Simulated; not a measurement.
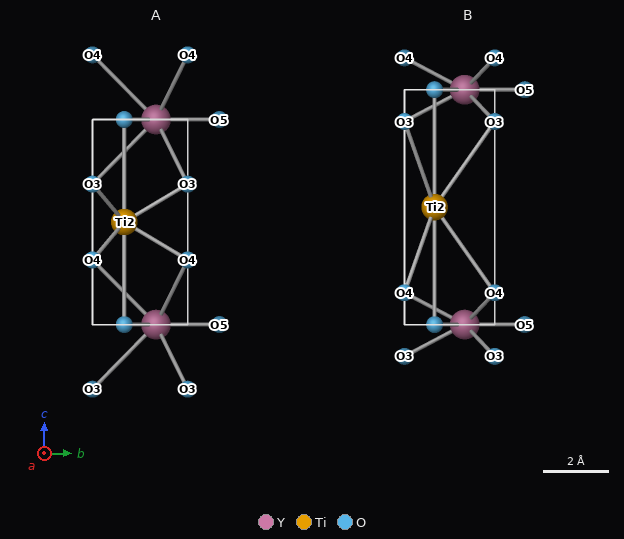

Two geometries of a crystal of YTiO3 (a generated structure, set up in P-6m2) (coarse preliminary run), drawn at one scale. One is the start of a relaxation, the other its converged end. The picture is a ball-and-stick view of the cell of the calculation, seen along the a axis.

Theory: DFT PBE, scalar-relativistic, plane waves, PAW. Set-up: plane-wave cutoff 420 eV; k-point mesh 6 × 6 × 4; occupations gaussian; smearing width 0.1 eV; collinear spin; cell and atoms relaxed; force threshold 0.04 eV/Å; at most 70 steps.

**Which geometry has the lower energy?**

Structure A is the relaxed one. After 10 accepted moves (12 points after the start) the energy has fallen by 2842 meV per atom. The largest force component goes from 8.2 to 0.0028 eV/Å. Pressure: 59.60 GPa at the start and 0.03 GPa at the end. The SCF was repeated twice at an unchanged geometry on a basis and grid sized afresh for the cell, which shifted the energy by 3.4 meV per atom at most. The largest moves relative to the cell, 1.15 Å, are those of O atoms. Ti and Y stay in place. The drawn cell changes as follows: a = b 3.251 → 3.430 Å (+5.5 %), c 7.327 → 6.397 Å (−12.7 %); the volume changes by −2.8 %. Some distances before and after: O–Ti 3.265 → 2.306 Å, O–Y 2.123 → 2.826 Å, O–Ti 3.664 → 3.199 Å, Y–Y 3.251 → 3.430 Å. Bond angles that change, for instance: Y–O–Y 99.9° → 74.7°. The space group stays P-6m2 (No. 187). The run may lie on a higher electronic state than the lowest, so the end point isn't shown to be the ground-state structure.

Timing: the PBE cell relaxation behind this (5 atoms in its input) took 2.8 min (wall time) on one thread of Arm Neoverse V1, with a peak memory of 0.42 GiB. Launch command: `dft run input.yaml --threads 1 --pin off --max-ram 2560MiB --backend cpu --events-out ev --progress --plain --runs-dir out`. The host was shared, so the time is rough. The program was a development build.
